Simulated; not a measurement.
# BCl2H: what the fields show

```json
{"atom": "B", "x (Å)": "0.0287", "y (Å)": "0.0000", "z (Å)": "0.0166"}
{"atom": "Cl", "x (Å)": "0.0241", "y (Å)": "0.0000", "z (Å)": "1.7587"}
{"atom": "Cl", "x (Å)": "1.5351", "y (Å)": "0.0000", "z (Å)": "-0.8585"}
{"atom": "H", "x (Å)": "-1.0076", "y (Å)": "0.0000", "z (Å)": "-0.5817"}
```

These are results of an electronic-structure code, RKS PBE0-D4/def2-SVPD, not measurements.

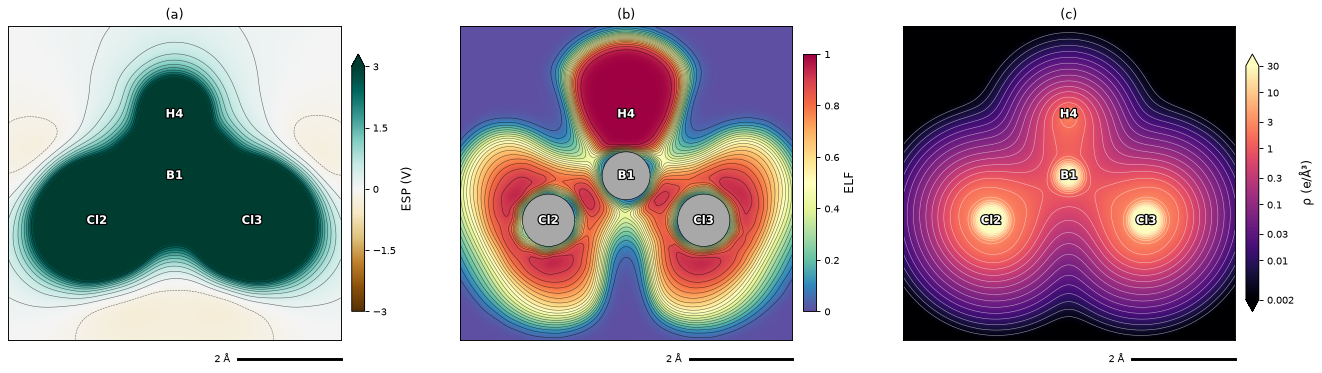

Figure 1. (a) molecular electrostatic potential; (b) electron localisation function; (c) total electron density on the molecular plane. Grey discs cover the atomic cores in the ELF map.

Q: What does the map show?

A:
- Atoms in the plane: B, Cl and H.
- B–Cl (1.74 Å): ρ at the midpoint is about 1.4 e/Å³; the ELF peaks at about 0.90 between the atoms; a polar covalent bond.
- B–H (1.20 Å): ρ at the midpoint is about 1.3 e/Å³; the ELF climbs to about 1 towards the hydrogen, as it does in any bond to H (a covalent bond by its length).
- The ELF also peaks beside Cl3 and Cl2, away from the bonds: lone-pair regions.
- In this plane, outside the dense part of the molecule, the potential is most negative (−0.4 V) near Cl2 and Cl3.

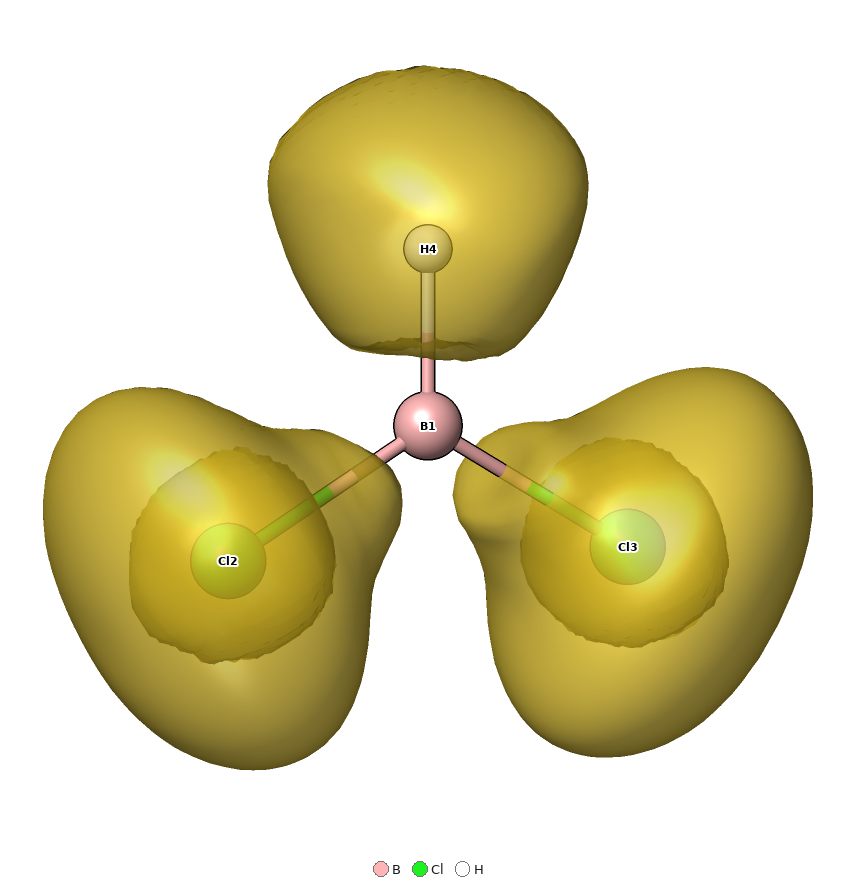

Figure 2. Isosurface of the electron localisation function at 0.75 (yellow), seen at an oblique angle. Core shells and regions of very low density are left out.

Q: Identify the bonds, lone pairs and shells in this picture.

A: At this value the surface marks out one region around a hydrogen nucleus and two regions on Cl in which the atom's valence shell and bonds are merged.

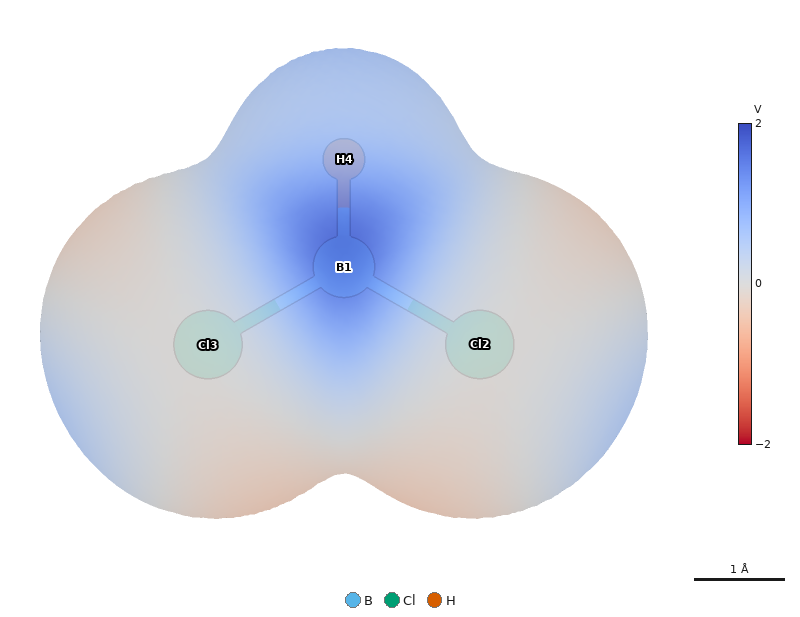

Figure 3. The molecular electrostatic potential painted on the density surface at 0.002 e/bohr³, seen at a tilt; the colour scale runs from red (negative) to blue (positive).

Q: Which sites attract a positive test charge, and which a negative one?

A: A positive charge is drawn to the negative regions and a negative charge to the positive ones. The most negative region (about −0.3 V) lies over Cl2 and Cl3, the most positive (about +1.6 V) over B1. Cl2 shows a σ-hole: about +0.5 V at the tip opposite its bond, against about −0.1 V on its flanks. Cl3 shows a σ-hole: about +0.5 V at the tip opposite its bond, against about −0.1 V on its flanks.

Time and hardware: the PBE0-D4/def2-SVPD relaxation behind this (4 atoms in its input) took 11 s of wall time on one thread of Arm Neoverse V1, with a peak memory of 0.15 GiB. Command: `dft run input.yaml --threads 1 --pin off --max-ram 2048MiB --backend cpu --events-out ev --progress --plain --runs-dir out`. The host was shared, so the time is rough. The program was a development build.
